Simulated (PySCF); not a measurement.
Run report: C2H5B, excited-state calculation

- system: C2H5B, SMILES BC=C
- method: TDA PBE0/def2-SVPD, vertical, gas phase, core orbitals frozen in the response (PySCF 2.14.0)

The geometry comes from this level: GFN2-xTB. It belongs to a series of runs on one base structure; here: PBE0/def2-SVPD; 25 states, TDA.

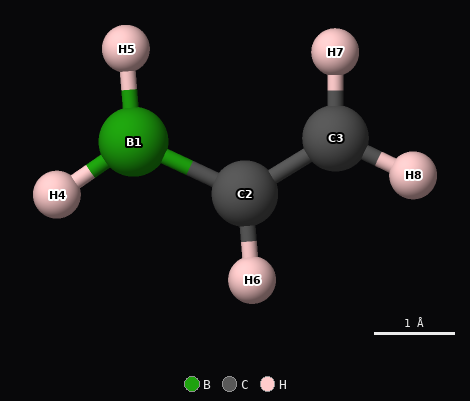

Figure 1. The input geometry (ball-and-stick view, seen on its broad side; atoms are numbered from 1 in the order of the input). Bond lengths as drawn: B–C 1.54 Å, B–H 1.17 Å, C–C 1.33 Å and C–H 1.08 to 1.09 Å.

### Summary

| quantity | value |
| --- | --- |
| outcome | converged |
| total energy | −103.804748 hartree |
| HOMO | −8.51 eV |
| LUMO | −2.11 eV |
| dipole moment | 1.27 D |
| mean polarisability | 40.72 a.u. |
| lowest excitation | 5.27 eV |
| hardware | 1 CPU thread, shared host |
| wall time | 2.5 s |
| peak memory | 0.43 GiB |

### Notes

Settings chosen away from the usual ones: PBE0/def2-SVPD; 25 states, TDA.

### Input
```
{"job": {"kind": "uv", "xc": "PBE0", "basis": "def2-SVPD", "nstates": 25, "ntriplets": 0, "tda": true}, "charge": 0, "multiplicity": 1}
B      1.306740     0.036774     0.111923
C     -0.142942    -0.492032     0.086541
C     -1.208572     0.283962    -0.123543
H      2.200844    -0.694685     0.295428
H      1.509939     1.176511    -0.054103
H     -0.332874    -1.549475     0.243578
H     -1.104351     1.344964    -0.287840
H     -2.219728    -0.096607    -0.141068
```

The first line tells a small driver script what to run in PySCF; the rest is the geometry in Å.

Command:
```bash
OMP_NUM_THREADS=1 python <driver script> task.json out
```

### The program's output
```
coarse grid: 6360 points
cycle   1  E = -103.7675827291  dE =  5.580e-02  |g| = 2.544e-01  |ddm| = 3.693e+00
cycle   2  E = -103.7630707240  dE =  4.512e-03  |g| = 2.928e-01  |ddm| = 7.400e-01
cycle   3  E = -103.7868230198  dE = -2.375e-02  |g| = 6.156e-02  |ddm| = 3.522e-01
cycle   4  E = -103.7877091554  dE = -8.861e-04  |g| = 2.182e-02  |ddm| = 8.834e-02
cycle   5  E = -103.7878380800  dE = -1.289e-04  |g| = 4.103e-03  |ddm| = 3.069e-02
cycle   6  E = -103.7878442051  dE = -6.125e-06  |g| = 6.382e-04  |ddm| = 9.571e-03
final grid: 60488 points
cycle   7  E = -103.8047413139  dE = -1.661e-05  |g| = 4.911e-03  |ddm| = 4.843e-02
cycle   8  E = -103.8047406718  dE =  6.422e-07  |g| = 5.222e-03  |ddm| = 1.230e-02
cycle   9  E = -103.8047483798  dE = -7.708e-06  |g| = 4.134e-04  |ddm| = 5.826e-03
cycle  10  E = -103.8047484278  dE = -4.796e-08  |g| = 1.787e-04  |ddm| = 9.895e-04
cycle  11  E = -103.8047484365  dE = -8.708e-09  |g| = 4.643e-05  |ddm| = 2.191e-04
cycle  12  E = -103.8047484370  dE = -5.379e-10  |g| = 6.632e-06  |ddm| = 8.267e-05
```

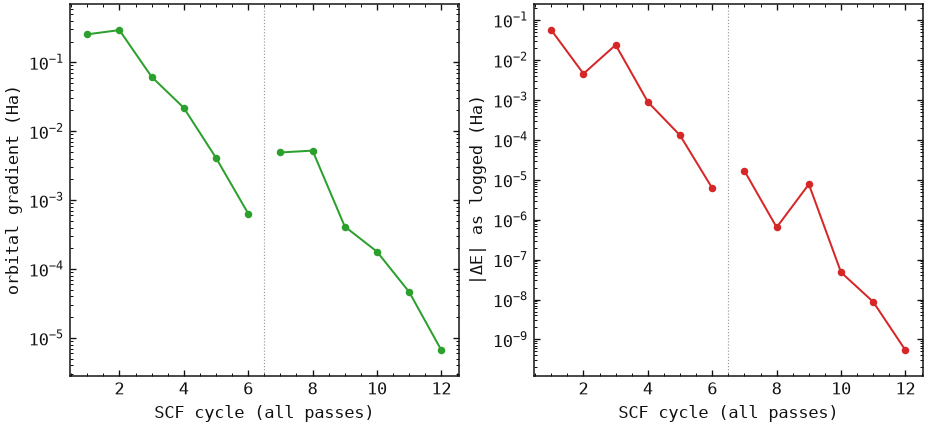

Figure 2. Convergence of the self-consistent field: orbital gradient and size of the energy change against the SCF cycle. The dotted line marks the change from a coarse to the final integration grid. The first 6 cycles use a coarse grid, the final grid takes over at cycle 7, and the field converges after 12 cycles in all.

```
converged SCF energy = -103.8047484370

Static polarisability (au): isotropic 40.721, principal 28.593 38.287 55.283

Singlet excitations
state   eV       nm        f      main configurations
  1   5.2711    235.2   0.00039   H-1->L 0.99
  2   5.4599    227.1   0.00113   H-2->L 0.99
  3   6.3088    196.5   0.39561   H->L 0.90
  4   7.5011    165.3   0.00385   H-3->L 0.96
  5   8.1847    151.5   0.07941   H->L+1 0.93
  6   8.5173    145.6   0.00478   H-1->L+2 0.67, H-2->L+2 0.27
  7   8.7425    141.8   0.00084   H-2->L+2 0.46, H-1->L+2 0.27, H-4->L 0.23
  8   8.9488    138.5   0.00206   H-1->L+1 0.87, H->L+2 0.09
  9   8.9674    138.3   0.00082   H->L+3 0.70, H->L+4 0.19
 10   8.9887    137.9   0.00118   H->L+4 0.77, H->L+3 0.21
 11   9.1333    135.7   0.01094   H-2->L+1 0.80, H->L+2 0.12
 12   9.1569    135.4   0.00368   H-4->L 0.68, H-2->L+2 0.25
 13   9.2572    133.9   0.31402   H->L+2 0.66, H-2->L+1 0.15
 14   9.6843    128.0   0.05197   H-1->L+3 0.88
 15   9.8338    126.1   0.15956   H-1->L+4 0.86
 16   9.9427    124.7   0.00482   H-2->L+3 0.76, H-2->L+4 0.17
 17  10.1200    122.5   0.00135   H-2->L+4 0.78, H-2->L+3 0.13
 18  10.1349    122.3   0.00056   H->L+5 0.89
 19  10.2507    121.0   0.07296   H->L+6 0.79, H-5->L 0.12
 20  10.4998    118.1   0.08124   H-5->L 0.78, H->L+6 0.13
 21  10.8642    114.1   0.00777   H-3->L+2 0.92
 22  10.9222    113.5   0.10993   H-1->L+5 0.87
 23  10.9736    113.0   0.00802   H-1->L+6 0.93
 24  11.0403    112.3   0.11682   H-2->L+5 0.77, H-3->L+1 0.13
 25  11.0436    112.3   0.00258   H->L+7 0.86, H->L+9 0.10
```

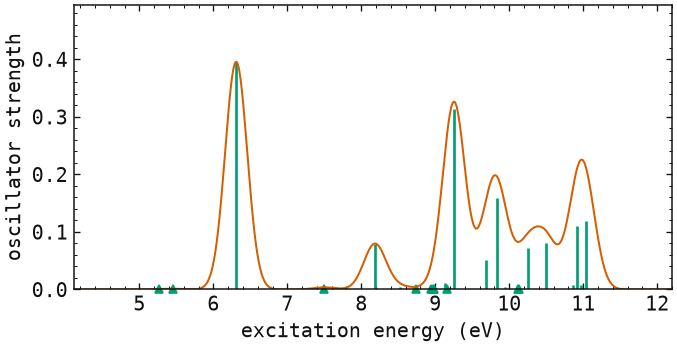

Figure 3. Computed excitations as sticks (degenerate states added up, dark ones marked on the axis), with a Gaussian envelope of 0.35 eV full width at half maximum, scaled to the tallest. Of the 25 states the lowest lies at 5.27 eV (f = 0.000); the strongest line is at 6.31 eV, or 197 nm (f = 0.396).

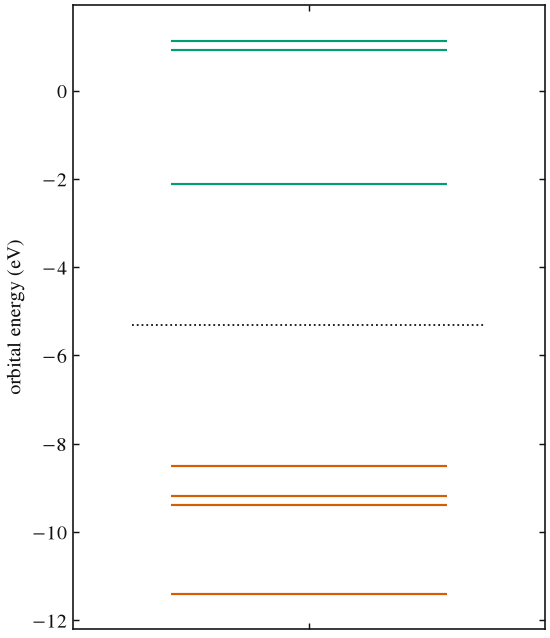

Figure 4. Orbital energies near the frontier; the dotted line parts filled from empty levels, and levels within 0.02 eV of each other stand side by side. Highest filled −8.51 eV, lowest empty −2.11 eV, 6.40 eV apart.

Hardware used: one thread of Arm Neoverse V2. The machine was shared with other jobs.
